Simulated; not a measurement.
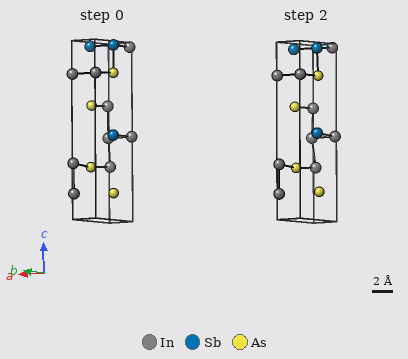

The structure of a crystal of In$_{3}$SbAs$_{2}$ (a generated structure, set up in P1) (coarse preliminary run) before (left) and after (right) a relaxation, at one scale.

The picture is a ball-and-stick view of the cell of the calculation, seen from a free direction.

All numbers below come from an electronic-structure code, DFT PBE, scalar-relativistic, plane waves, PAW.

Input file:
```yaml
crystal:
  lattice:
    - [2.9986908227, -0.0369483731, 0.0118242002]
    - [-0.0749443193, 6.0699513076, -0.007207695]
    - [0.0706700733, -0.0212381543, 18.026825062]
  atoms:
    - { symbol: In, position: [0.0038303672, 1.0147078697, 0.4745464331] }
    - { symbol: In, position: [0.0759103534, 0.0079915842, 0.976169728] }
    - { symbol: In, position: [-0.0368719967, 0.9826998879, 0.1446916487] }
    - { symbol: In, position: [-0.0151153292, 0.0383352863, 0.652242647] }
    - { symbol: In, position: [-0.0499201129, 1.0045422552, 0.3133627269] }
    - { symbol: In, position: [0.0022108363, -0.0193353577, 0.814168953] }
    - { symbol: Sb, position: [0.0333442431, 0.4951764746, 0.4744779855] }
    - { symbol: Sb, position: [1.0035872156, 0.4932341407, 0.9780349596] }
    - { symbol: As, position: [0.0331526893, 0.4912154615, 0.1500932158] }
    - { symbol: As, position: [0.9686910568, 0.4841167369, 0.6472048861] }
    - { symbol: As, position: [0.9635878399, 0.5176762827, 0.302117725] }
    - { symbol: As, position: [1.0175928371, 0.4896393779, 0.8228890913] }
basis:
  ecutwfc: 420
kpoints:
  mp_grid: { grid: [8, 4, 2] }
hamiltonian:
  xc: pbe
scf:
  occupations: { method: gaussian, width: 0.2 }
  lower_state_search: "off"
output:
  forces: true
  stress: true
  eigenvalues: true
relax:
  adjacent_minimum: "off"
  f_tol: 0.025
  max_steps: 60
  cell: { stress_tol: 0.25 }
```

Run as
```bash
dft run input.yaml --threads 1 --pin off --max-ram 2560MiB --backend cpu --events-out ev --progress --plain --runs-dir out
```

Q: Summarise the run.

A: The run was cut off at its time limit before the relaxation converged, so the last structure is only a point on the way. Over 2 geometry steps the energy falls by 0.537 eV per cell of the calculation. The largest force component goes from 0.62 to 0.46 eV/Å. The pressure goes from −1.20 to 0.44 GPa. The largest move relative to the cell is that of Sb7, 0.28 Å along [0 1 1]. By element the largest moves are Sb 0.28 Å, In 0.26 Å, As 0.23 Å. Cell: a 2.999 → 2.968 Å (−1.0 %), b 6.070 → 5.955 Å (−1.9 %), c 18.027 → 17.895 Å (−0.7 %), α 90.1° → 90.3°, β 89.5° → 89.8°, γ 91.4° → 90.7°. Volume −3.6 %. Some distances before and after: Sb7–As10 3.119 → 2.785 Å, In4–As10 3.365 → 3.075 Å, In1–In4 3.206 → 2.975 Å, In1–Sb7 3.157 → 2.952 Å. Bond angles that change, for instance: In4–In1–In5 175.6° → 165.4°, In3–In2–In6 167.8° → 158.7°, Sb8–In2–Sb8 171.7° → 163.7°. The space group stays P1 (No. 1). Cost: 9 min on 1 thread of Intel(R) Xeon(R) Processor @ 2.70GHz, with other jobs on the host, peak memory 1.1 GiB.
